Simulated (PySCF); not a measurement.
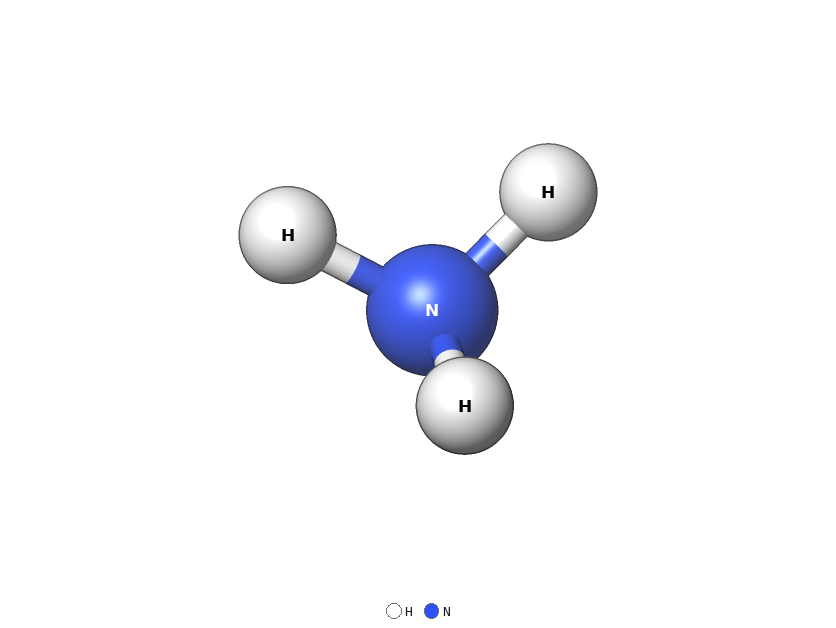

The computed structure is the end point of a PBE0-D4/def2-TZVP optimisation. No frequency run is at hand to confirm it as a minimum. Properties computed with CCSD(T)/CBS estimate, frozen core: MP2 correlation extrapolated from def2-TZVPP and def2-QZVPP, CCSD(T) minus MP2 from the smaller set (PySCF 2.14.0).

Q: Give the T1 diagnostic at this level.

A: 0.006.
